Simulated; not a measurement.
# 1T-PbI2 bilayer (AB) in a perpendicular field, part 2 of 4

Aim: how the 1T-PbI2 bilayer (AB) screens a field along its normal, and what the field does to its bands. A positive field points along +c.

Plane-wave DFT, PBE-D3(BJ), built-in PAW (the session's first sound run).

So far. Step 2 (Relaxing the slab): The lattice constant a goes from 4.660 to 4.552 Å.

**3. Single point, field 0**

A sawtooth potential applies the field, turning back in the middle of the vacuum. With the dipole correction the typed value is the field outside the slab. The induced dipole is small, so the SCF threshold is tight.

The cell differs from the one that the last finished run ended in (c 44.778 → 28.881 Å).

Input file input.yaml:

```yaml
crystal:
  lattice:
    - [4.551990656, 0.0, 0.0]
    - [-2.275995328, 3.9421395459, 0.0]
    - [0.0, 0.0, 28.881462841]
  atoms:
    - { symbol: I, position: [0.6666666667, 0.3333333333, 0.3116185648] }
    - { symbol: Pb, position: [0.0, 0.0, 0.3774799607] }
    - { symbol: I, position: [0.3333333333, 0.6666666667, 0.4431674985] }
    - { symbol: I, position: [0.0, 0.0, 0.5568325015] }
    - { symbol: Pb, position: [0.3333333333, 0.6666666667, 0.6225200393] }
    - { symbol: I, position: [0.6666666667, 0.3333333333, 0.6883814352] }
kpoints:
  mp_grid: { grid: [12, 12, 1] }
  band_path:
    path: [[0, 0, 0], [0.5, 0, 0], [0.33333333, 0.33333333, 0], [0, 0, 0]]
    npoints: 16
hamiltonian:
  xc: pbe
  dispersion: d3bj
scf:
  occupations: { method: fermi_dirac, width: 0.02585 }
  convergence: { dr2_threshold: 1.0e-10 }
efield:
  axis: 3
  dipole_correction: true
  ramp_position: 0.97
  ramp_width: 0.06
  amplitude: 0
output:
  dos: { projected: true, e_range: [-6, 5] }
  bader: true
  write_potential: true
  write_density: true
  volumetric_format: npy
  elf: true
```

Started as:

```bash
$ dft run input.yaml --threads 4 --pin off --max-ram 6144MiB --backend cpu --events-out ev --progress --plain --runs-dir out
```

Numbers of over 12 decimals in the logs are rounded to 6 here.

The program printed:

```text
[...]
Crystal: 6 atoms, lattice volume = 518.266 Å³
Basis set: ecut = 420 eV, 10171 PW (Γ)
Bands: 58, of which v1, the nominal top of the filled ones, is band 48 counted from 1 (47 counted from 0)
Symmetry: 6 space group operations
k-points: 19 of 144 (time reversal used)
[...]
SCF iter   1: F=—  HF=-53869.959142 eV  |F-HF|=—  |Δ(HF+E_count)|=         —  Δρ=6.01e-4  dr2=1.04e-2  ethr=1.77e-3  p=0.000 e·Å  D=2.53e-14 V/Å  ΔV_dip=-0.00 eV  dr2_dipole=2.53e-8  V_vac-E_F(+/−)=5.13/5.13 eV  ⟨swp⟩=13.9  Hψ=6081  notcnv=0  defer=2
efield: sawtooth ramp at fractional position 0.9700 (set: `efield.ramp_position`, or a place that a band, a saddle search or an elastic batch's reference lends), width 0.0600; the density the first Hamiltonian is built on has a dipole p = 0.000 e·Å; the dipole correction subtracts the counter field D = 2.53e-14 V/Å, which shifts the + side's vacuum level by -0.00 eV against the − side's; the planar-averaged density in the ramp window peaks in size at 4.4e-6 e/Å³
[...]
SCF iter   2: F=—  HF=-53869.962296 eV  |F-HF|=—  |Δ(HF+E_count)|=   3.15e-3  Δρ=5.93e-4  dr2=1.32e-2  ethr=1.08e-5  p=-0.000 e·Å  D=-3.68e-5 V/Å  ΔV_dip=0.00 eV  dr2_dipole=1.80e-7  V_vac-E_F(+/−)=4.98/4.98 eV  ⟨swp⟩=3.0  Hψ=2434  notcnv=0  defer=72
[...]
SCF iter  12: F=-53869.961249 eV  HF=-53869.961249 eV  |F-HF|=1.16e-10  |Δ(HF+E_count)|=  2.91e-11  Δρ=3.07e-8  dr2=2.41e-11  ethr=1.00e-12  p=-0.000 e·Å  D=-1.02e-7 V/Å  ΔV_dip=0.00 eV  dr2_dipole=9.44e-14  V_vac-E_F(+/−)=4.98/4.98 eV  ⟨swp⟩=3.0  Hψ=2251  notcnv=0
SCF 1 converged in 12 iterations: F = -53869.961249 eV  dr2 = 2.41e-11
[...]
NSCF: frozen V_eff on 49 k-points
efield: sawtooth ramp at fractional position 0.9700 (kept from the solve that this one continues, or follows in the run), width 0.0600; the density the first Hamiltonian is built on has a dipole p = -0.000 e·Å; the dipole correction subtracts the counter field D = -1.02e-7 V/Å, which shifts the + side's vacuum level by +0.00 eV against the − side's; the planar-averaged density in the ramp window peaks in size at 3.5e-6 e/Å³
[...]
SCF converged after 12 iterations
Free energy (F): -53869.961249 eV
[...]
Internal energy: -53869.961249 eV  (E = F + TS)
E sigma→0 (E₀):  -53869.961249 eV
Fermi energy:    0.464545 eV
Dipole field:    D = -0.000000 V/Å  (p = -0.000001 e·Å, saw-weighted, corrected)
Work function:   Φ+ = 4.9839 eV   Φ− = 4.9839 eV
Levels:          The Fermi level and band energies are counted from a zero that moves with the ramp; work functions are not
[...]
--- Band table (eV; the first three rows and the last of 19) ---
  k-point 0: bands = [... 44 lower, -1.4502, -1.3834, -1.3834, -0.8358, 1.6619, 1.7767, 2.6030, 2.6030, ... 6 higher]
  k-point 1: bands = [... 44 lower, -1.4521, -1.3619, -1.1078, -0.7979, 1.8822, 1.9613, 2.5222, 2.6329, ... 6 higher]
  k-point 2: bands = [... 44 lower, -1.4733, -1.3571, -0.9093, -0.8629, 2.0944, 2.2818, 2.6638, 2.8202, ... 6 higher]
  k-point 18: bands = [... 44 lower, -1.9054, -1.7396, -1.0137, -1.0137, 2.7588, 2.9562, 2.9562, 3.1911, ... 6 higher]
--- Bader charges: 6 sites ---
  site symbol  charge [e]  shift [e]
     0      I     -0.4660     0.0000
     1     Pb      0.9296     0.0000
     2      I     -0.4637     0.0000
     3      I     -0.4637     0.0000
     4     Pb      0.9296     0.0000
     5      I     -0.4659     0.0000
  estimated error of the sums over rays = 3.6e-4 e
```

Run time: 39 s. Hardware: 4 threads of Arm Neoverse V2, shared host; peak memory 1.6 GiB.

Numbers from this step:

```
dipole along the normal            : -1.03e-6 e·Å
gap along the path                 : 2.459 eV
smallest direct gap along the path : 2.498 eV
ionisation energy, upper face      : 6.245 eV
electron affinity, upper face      : 3.787 eV
gap, the smaller of path and mesh  : 2.459 eV
```

Running mean over a fixed 2.7 Å (it still follows the layers) of the planar mean; the ramp of the sawtooth is left out. Electron's electrostatic potential energy less the Fermi level against z:

| z (Å) | electron's electrostatic potential energy less the Fermi level (eV) |
| --- | --- |
| 5.0 | 4.98 |
| 7.5 | 3.21 |
| 10.0 | -2.94 |
| 12.5 | -1.33 |
| 15.0 | 1.86 |
| 17.5 | -3.39 |
| 20.0 | 0.0425 |
| 22.5 | 4.85 |
| 25.0 | 4.98 |

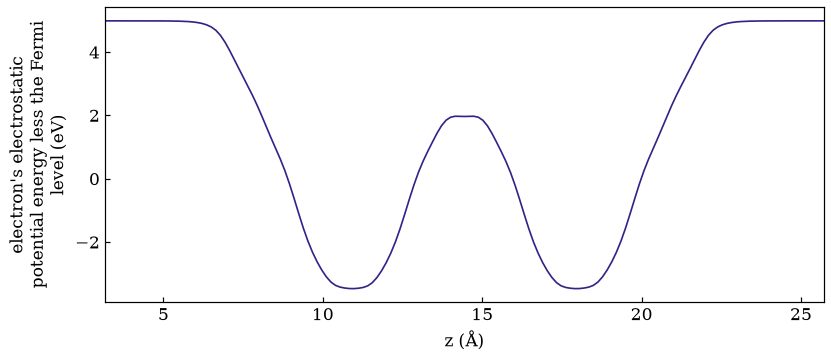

Electron's electrostatic potential energy less the Fermi level against z.

The density of states has structure finer than the step of the table below, so its rows give means over 0.5 eV, whole bins alone (the curve runs from -6 to 3.18 eV). Peaks (eV: height): -3.33: 15.3, -2.50: 18.2, -2.25: 15.8, -2.00: 29.2, -1.89: 20.8, 2.52: 30.1, 2.93: 15.1.

Density of states against energy, zero at the Fermi level of the run, which the smearing sets inside the gap; means over each step:

| energy (eV) | density of states (states/eV a cell) |
| --- | --- |
| -5.0 | 0 |
| -4.5 | 0.253 |
| -4.0 | 4.89 |
| -3.5 | 6.93 |
| -3.0 | 8.09 |
| -2.5 | 8.97 |
| -2.0 | 12.8 |
| -1.5 | 6.40 |
| -1.0 | 0.0278 |
| -0.5 | 0 |
| 0.0 | 0 |
| 0.5 | 0 |
| 1.0 | 0.00491 |
| 1.5 | 1.05 |
| 2.0 | 6.86 |
| 2.5 | 11.0 |

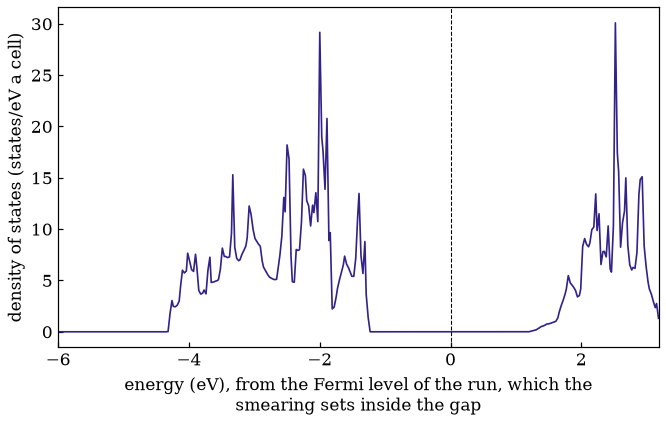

Density of states, plotted against energy.

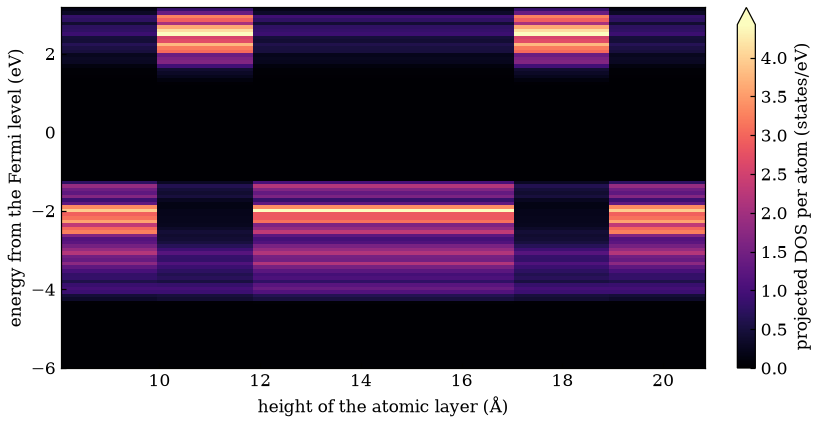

Projected DOS per atom over height of the atomic layer and energy from the Fermi level. Layers: I Pb I I Pb I from below.

Electronic bands along the path, in eV, zero at the Fermi level of the run, which the smearing sets inside the gap:

| point | band 45 | band 46 | band 47 | band 48 | band 49 | band 50 | band 51 | band 52 |
| --- | --- | --- | --- | --- | --- | --- | --- | --- |
| Γ | -1.91 | -1.85 | -1.85 | -1.30 | 1.20 | 1.31 | 2.14 | 2.14 |
| M | -2.13 | -2.01 | -1.95 | -1.77 | 1.79 | 1.99 | 2.60 | 2.81 |
| K | -2.37 | -2.20 | -1.48 | -1.48 | 2.29 | 2.49 | 2.49 | 2.73 |
| Γ | -1.91 | -1.85 | -1.85 | -1.30 | 1.20 | 1.31 | 2.14 | 2.14 |

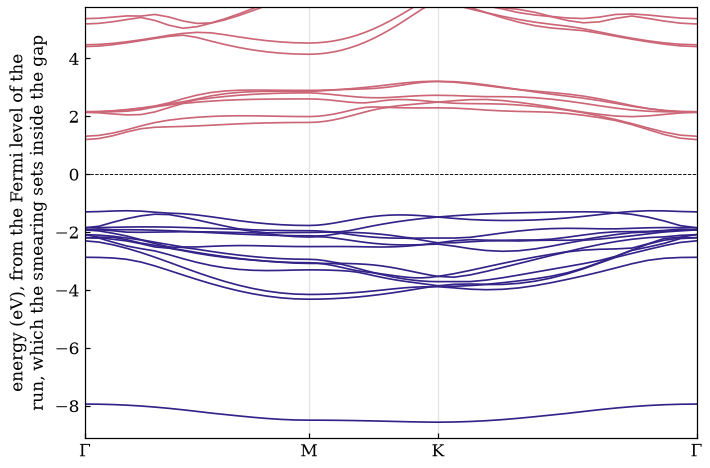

Electronic bands along the path; lines of filled and empty bands in two colours.

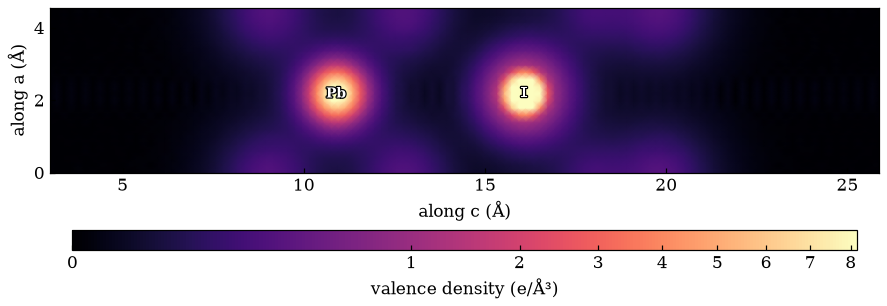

Valence density in the ca plane at fractional y = 0.000, with atoms of Pb and I within 0.2 Å of it. It is the smooth field of the valence electrons, not physical close to the nuclei. The map starts off the cell's origin, so that atoms lie inside it. The colour scale is stretched toward low values. The far vacuum is left out of the map.

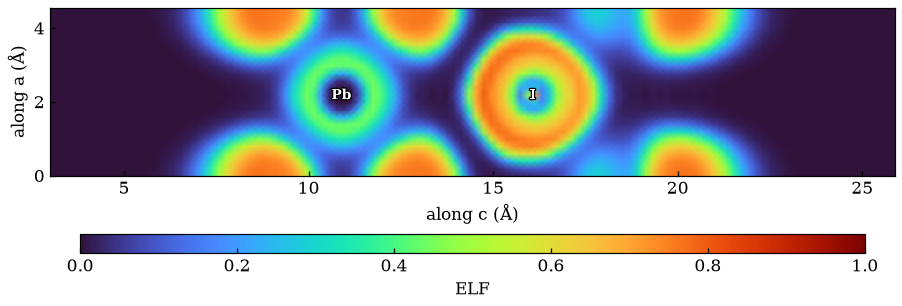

ELF in the ca plane at fractional y = 0.000, with atoms of Pb and I within 0.2 Å of it. It is the smooth field of the valence electrons, not physical close to the nuclei. The map starts off the cell's origin, so that atoms lie inside it. The far vacuum is left out of the map.

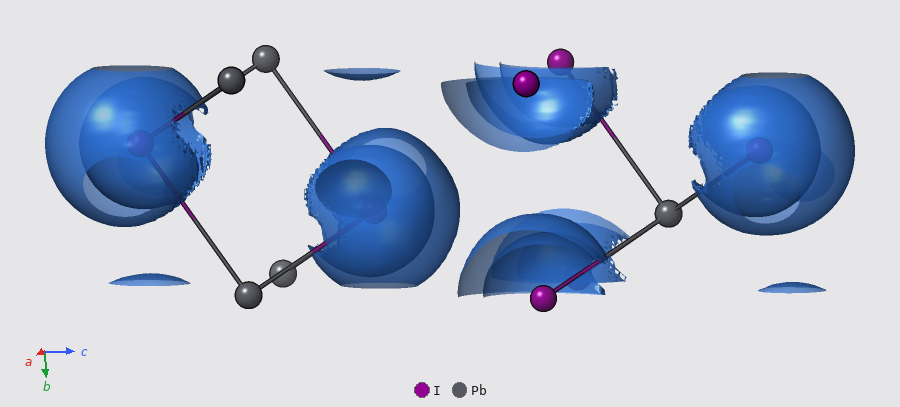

Surface of ELF = 0.72. Bonds to atoms that aren't drawn are left out.

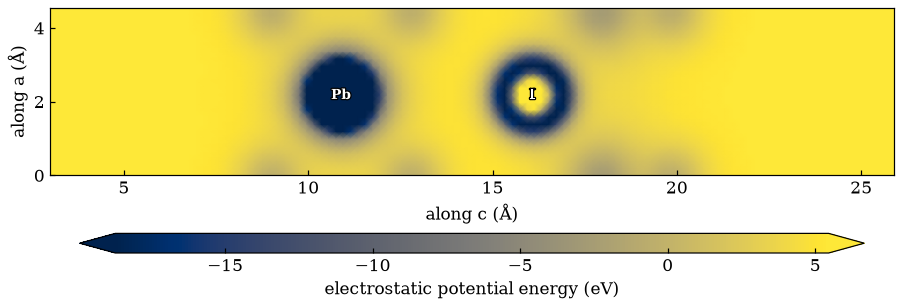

Electrostatic potential energy in the ca plane at fractional y = 0.000, with atoms of Pb and I within 0.2 Å of it. With pseudopotentials it is smooth inside the atoms' cores, unlike the true potential. The map starts off the cell's origin, so that atoms lie inside it. The far vacuum is left out of the map.

The gap is 2.46 eV, with the valence edge 6.25 eV and the conduction edge 3.79 eV under the upper vacuum level. Spin-orbit coupling, left out in this run, matters for the bands of elements this heavy.

**4. Single point, field 0.1 V/Å**

Changes to input.yaml since step 3:

```diff
@@ -28,6 +28,4 @@
   ramp_width: 0.06
-  amplitude: 0
+  amplitude: 0.1
 output:
-  dos: { projected: true, e_range: [-6, 5] }
-  bader: true
   write_potential: true
@@ -35,2 +33 @@
   volumetric_format: npy
-  elf: true
```

The program printed:

```text
[...]
Crystal: 6 atoms, lattice volume = 518.266 Å³
Basis set: ecut = 420 eV, 10171 PW (Γ)
Bands: 58, of which v1, the nominal top of the filled ones, is band 48 counted from 1 (47 counted from 0)
Symmetry: 6 space group operations
k-points: 19 of 144 (time reversal used)
[...]
k-point 0: bands = [... 44 lower, -1.4447, -1.3407, -1.3407, -0.8304, 1.6276, 1.8102, 2.5407, 2.5407, ... 6 higher]
  k-point 1: bands = [... 44 lower, -1.4870, -1.3226, -1.1142, -0.7867, 1.8405, 2.0016, 2.4876, 2.6062, ... 6 higher]
  k-point 2: bands = [... 44 lower, -1.5057, -1.3232, -0.9553, -0.8155, 2.0706, 2.3027, 2.6403, 2.7607, ... 6 higher]
  k-point 18: bands = [... 44 lower, -1.8554, -1.7139, -1.0727, -0.9522, 2.7467, 2.8868, 3.0236, 3.2023, ... 6 higher]
[key lines of the parts left out:]
SCF converged after 14 iterations
Free energy (F): -53869.966889 eV
Fermi energy:    0.458773 eV
Dipole field:    D = 0.039385 V/Å  (p = 0.112803 e·Å, saw-weighted, corrected)
```

The job ended after 35 s (4 threads; peak memory 1.4 GiB).

The dipole is 0.113 e·Å, and the gap 2.409 eV.

**5. Single point, field -0.1 V/Å**

Changes to input.yaml since step 4:

```diff
@@ -28,3 +28,3 @@
   ramp_width: 0.06
-  amplitude: 0.1
+  amplitude: -0.1
 output:
```

The program printed:

```text
[...]
Crystal: 6 atoms, lattice volume = 518.266 Å³
Basis set: ecut = 420 eV, 10171 PW (Γ)
Bands: 58, of which v1, the nominal top of the filled ones, is band 48 counted from 1 (47 counted from 0)
Symmetry: 6 space group operations
k-points: 19 of 144 (time reversal used)
[...]
k-point 0: bands = [... 44 lower, -1.4447, -1.3407, -1.3407, -0.8304, 1.6276, 1.8102, 2.5407, 2.5407, ... 6 higher]
  k-point 1: bands = [... 44 lower, -1.4870, -1.3226, -1.1142, -0.7867, 1.8405, 2.0016, 2.4876, 2.6062, ... 6 higher]
  k-point 2: bands = [... 44 lower, -1.5057, -1.3232, -0.9553, -0.8155, 2.0706, 2.3027, 2.6403, 2.7607, ... 6 higher]
  k-point 18: bands = [... 44 lower, -1.8554, -1.7139, -1.0727, -0.9522, 2.7467, 2.8868, 3.0236, 3.2023, ... 6 higher]
[key lines of the parts left out:]
SCF converged after 14 iterations
Free energy (F): -53869.966889 eV
Fermi energy:    0.458773 eV
Dipole field:    D = -0.039385 V/Å  (p = -0.112804 e·Å, saw-weighted, corrected)
```

Elapsed: 35 s, on 4 threads; peak memory 1.4 GiB; 2.3 min of CPU time.

The dipole is -0.113 e·Å, and the gap 2.409 eV.

**6. Single point, field 0.5 V/Å**

Changes to input.yaml since step 5:

```diff
@@ -28,3 +28,3 @@
   ramp_width: 0.06
-  amplitude: -0.1
+  amplitude: 0.5
 output:
```

The program printed:

```text
[...]
Crystal: 6 atoms, lattice volume = 518.266 Å³
Basis set: ecut = 420 eV, 10171 PW (Γ)
Bands: 58, of which v1, the nominal top of the filled ones, is band 48 counted from 1 (47 counted from 0)
Symmetry: 6 space group operations
k-points: 19 of 144 (time reversal used)
[...]
k-point 0: bands = [... 44 lower, -1.3436, -1.0446, -1.0446, -0.7154, 1.3512, 2.0672, 2.2499, 2.2499, ... 6 higher]
  k-point 1: bands = [... 44 lower, -1.3049, -1.1423, -1.0379, -0.6042, 1.5556, 2.1663, 2.3056, 2.3150, ... 6 higher]
  k-point 2: bands = [... 44 lower, -1.4662, -1.1640, -1.0519, -0.5479, 1.8090, 2.3268, 2.4702, 2.5866, ... 6 higher]
  k-point 18: bands = [... 44 lower, -1.7231, -1.4461, -1.2434, -0.6985, 2.5451, 2.5967, 3.2011, 3.3812, ... 6 higher]
[key lines of the parts left out:]
SCF converged after 14 iterations
Free energy (F): -53870.102333 eV
Fermi energy:    0.443534 eV
Dipole field:    D = 0.197163 V/Å  (p = 0.564698 e·Å, saw-weighted, corrected)
```

Wall time 36 s (4 threads); peak memory 1.4 GiB.

The dipole is 0.565 e·Å, and the gap 1.881 eV.

**7. Single point, field -0.3 V/Å**

Changes to input.yaml since step 6:

```diff
@@ -28,4 +28,6 @@
   ramp_width: 0.06
-  amplitude: 0.5
+  amplitude: -0.3
 output:
+  dos: { projected: true, e_range: [-6, 5] }
+  bader: true
   write_potential: true
@@ -33 +35,2 @@
   volumetric_format: npy
+  elf: true
```

The program printed:

```text
[...]
Crystal: 6 atoms, lattice volume = 518.266 Å³
Basis set: ecut = 420 eV, 10171 PW (Γ)
Bands: 58, of which v1, the nominal top of the filled ones, is band 48 counted from 1 (47 counted from 0)
Symmetry: 6 space group operations
k-points: 19 of 144 (time reversal used)
[...]
k-point 18: bands = [... 44 lower, -1.7695, -1.5894, -1.1771, -0.8259, 2.6656, 2.7437, 3.1458, 3.2759, ... 6 higher]
--- Bader charges: 6 sites ---
  site symbol  charge [e]  shift [e]
     0      I     -0.4455     0.0000
     1     Pb      0.9296     0.0000
     2      I     -0.4770     0.0000
     3      I     -0.4499     0.0000
     4     Pb      0.9289     0.0000
     5      I     -0.4860     0.0000
  estimated error of the sums over rays = 3.7e-4 e
[key lines of the parts left out:]
SCF converged after 14 iterations
Free energy (F): -53870.012018 eV
Fermi energy:    0.449842 eV
Dipole field:    D = -0.118204 V/Å  (p = -0.338551 e·Å, saw-weighted, corrected)
```

It took 41 s on 4 threads; peak memory 1.6 GiB; 2.7 min of CPU time.

The dipole is -0.339 e·Å, and the gap 2.161 eV.

[end of part 2 of 4]

[Logs are printed without paths, hosts, clocks, repeated set-up lines and the standing remarks that a program may print on its own settings, such as how far it seeks lower states.]

[Hosts, paths, dates, database ids (printed as entryN), source tags and the programs' standing remarks are cut or masked in the printed files.]

[Maps of the electrostatic potential energy from the program leave out the sawtooth potential of an applied field or a dipole correction, so their vacuum need not be flat; planar profiles and work functions include it.]
